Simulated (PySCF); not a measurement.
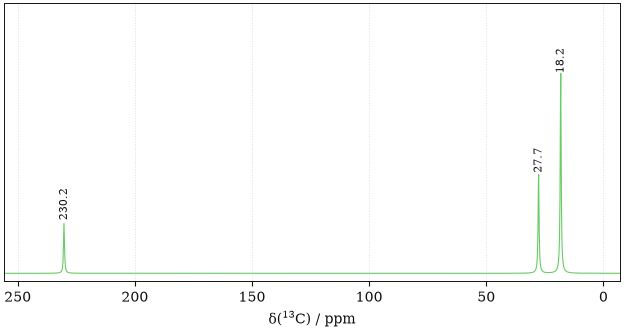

GIAO shifts, WP04/pcSseg-2 (IEF-PCM chloroform) with PySCF 2.14.0, at a PBE0-D3(BJ)/def2-TZVP geometry (no frequency check), against TMS for ¹³C computed at the same level. fully decoupled, line heights follow the number of nuclei, widths are arbitrary (no quadrupolar broadening); values of one conformer, averaged over methyl-type rotors and exact or near symmetry; other conformers aren't averaged in.

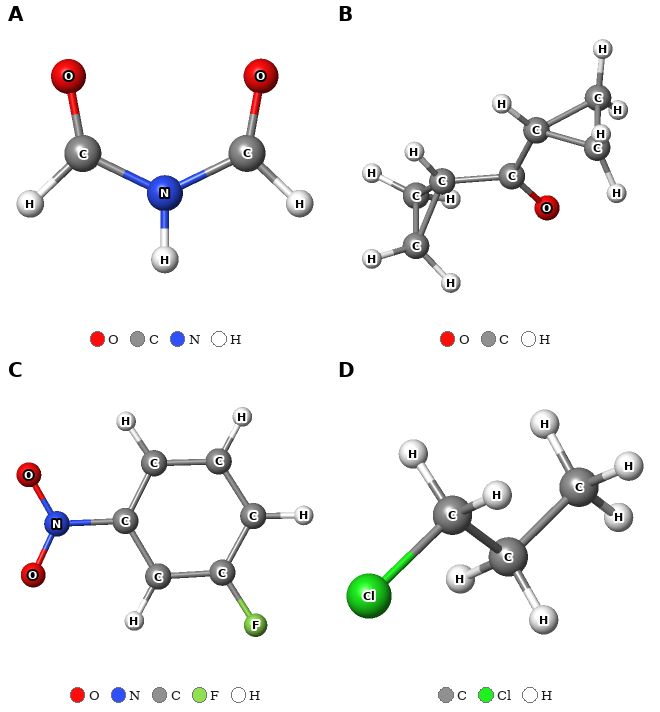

> Which molecule was computed? Choose among the lettered structures.

Structure B, C₇H₁₀O, SMILES O=C(C1CC1)C1CC1. Its ¹³C signals: 230.2 (1 C), 27.7 (2 C), 18.2 (4 C) ppm.

Time and hardware: 4 timed runs behind this (WP04/pcSseg-2 NMR shielding) needed 17 s to 2.9 min of wall time each, on 1 to 2 threads of various Arm Neoverse and Intel Xeon processors. Shared hosts.
